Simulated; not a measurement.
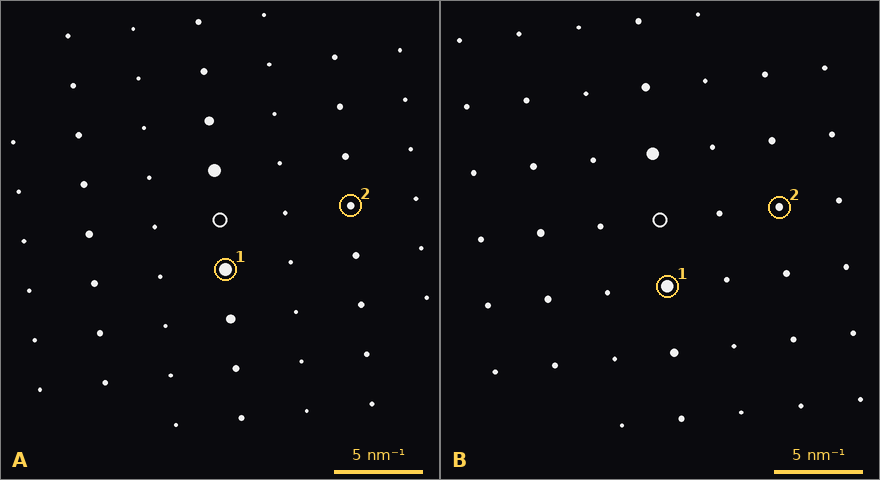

Kinematic electron diffraction patterns (120 kV, B = 0.5 Å², same scale) along [1-10] of the run's own cell, for the start and the end of one relaxation of GeS3 with the program, DFT r2SCAN, scalar-relativistic, plane waves, PAW. k mesh 6×6×8. The start is a generated model structure, and the relaxation ends in the nearest stationary point of its symmetry, not necessarily the ground state. Spot 1 is 0 0 -2 and spot 2 is 2 2 0 in both.

Start structure:

```
CELL_PARAMETERS angstrom
5.82844 0.00000 0.00000
-2.91422 5.04757 0.00000
0.00000 0.00000 5.24566
ATOMIC_POSITIONS crystal
Ge 0.33333 0.66667 0.25000
Ge 0.66667 0.33333 0.75000
S 0.79933 0.59866 0.25000
S 0.20067 0.79933 0.75000
S 0.40134 0.20067 0.25000
S 0.20067 0.40134 0.75000
S 0.79933 0.20067 0.25000
S 0.59866 0.79933 0.75000
```

**Which pattern belongs to the start structure, and which to the relaxed one?**

B is the start: its cell gives d(1) = 2.623 Å, d(2) = 1.457 Å and an angle of 90.0°. A is the relaxed structure, with d(1) = 3.512 Å (+33.9 %), d(2) = 1.331 Å (-8.7 %) and 90.0°.

**Summarise the relaxation behind the change.**

The volume changed by +11.7 % to 21.55 Å³ an atom; with the mean shift removed, the atoms moved by up to 0.12 Å relative to the cell; the space group stayed P6_3/mmc (No. 194); the free energy fell by 72 meV an atom. Relaxed cell: a = 5.323 Å, b = 5.323 Å, c = 7.025 Å, α = 90.00°, β = 90.00°, γ = 120.00°.

Time and hardware: the r2SCAN cell relaxation behind this (8 atoms in its input) took 7.5 min on one thread of Intel Xeon Platinum 8375C (Ice Lake), with a peak memory of 0.96 GiB. The command was `dft run input.yaml --threads 1 --pin off --max-ram 2560MiB --backend cpu --events-out ev --progress --plain --runs-dir out`. The host was shared, so the time is rough. The program was a development build.
